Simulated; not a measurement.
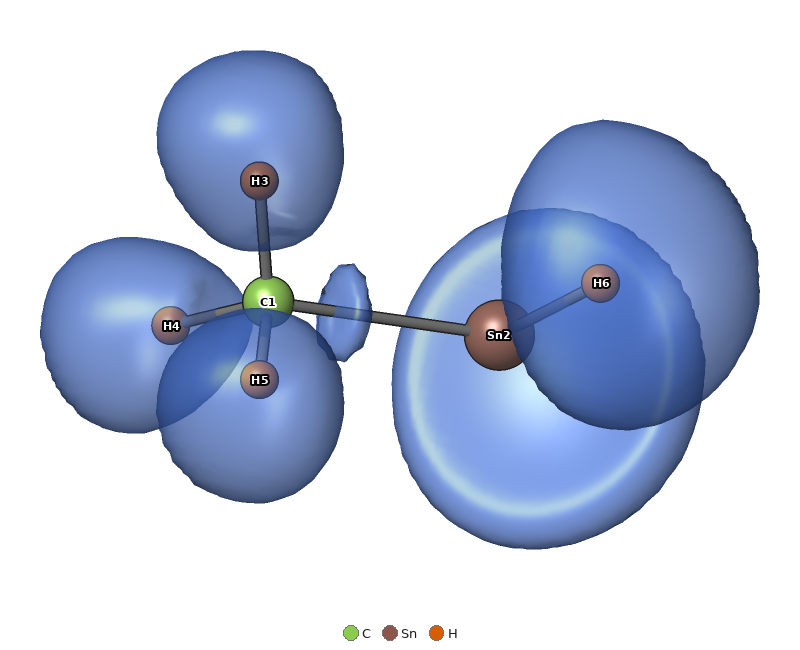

Figure. CH4Sn (SMILES [CH3][SnH]). Isosurface of the ELF at 0.85 (blue), seen from one side. Only the valence region is drawn (cores and ρ < 0.01 e/Å³ removed).

Geometry: B3LYP-D3(BJ)/def2-SVP; core potentials replace the inner electrons of Sn.

Level of theory: isolated molecule in a Gaussian basis; Kohn-Sham density functional theory, functional PBE0.

The calculation's input:

```
crystal:
  periodic: [false, false, false]
  atoms:
    - {symbol: C, position_ang: [-2.110407, -0.598097, -0.457334]}
    - {symbol: Sn, position_ang: [-0.051533, 0.156217, -0.084045]}
    - {symbol: H, position_ang: [-2.470283, -1.133875, 0.437823]}
    - {symbol: H, position_ang: [-2.813112, 0.210643, -0.704653]}
    - {symbol: H, position_ang: [-2.087571, -1.328350, -1.284377]}
    - {symbol: H, position_ang: [0.556085, -1.504890, 0.234270]}
basis:
  gaussian:
    orbitals: def2-TZVPD
hamiltonian:
  xc: pbe0
output: {forces: true, orbitals: {seedname: orbitals}}
```

Run with:

```sh
dft run input.yaml --threads 1 --pin off --max-ram 2610MiB --events-out events.jsonl --progress --plain --runs-dir runs
```

Describe the localisation domains.

Answer. The surface consists of four regions around hydrogen nuclei, one lobe of the valence shell of C pointing towards Sn (polar bonds) and one lobe on Sn, pointing away from the bonds (lone pairs).

Values along some short contacts:
C–Sn (2.22 Å): the ELF peaks at about 0.90 in the valence shell of C, 0.7 Å from its nucleus, and drops to about 0.20 between the two atoms. C–H (1.10 Å): the ELF climbs to about 1 towards the hydrogen, as it does in any bond to H; a covalent bond by its length.

Run time: the run behind this (6 atoms in its input) needed 1.9 s of wall time on one thread of Intel Xeon 6975P-C (Granite Rapids). The host was shared, and the program was a development build.
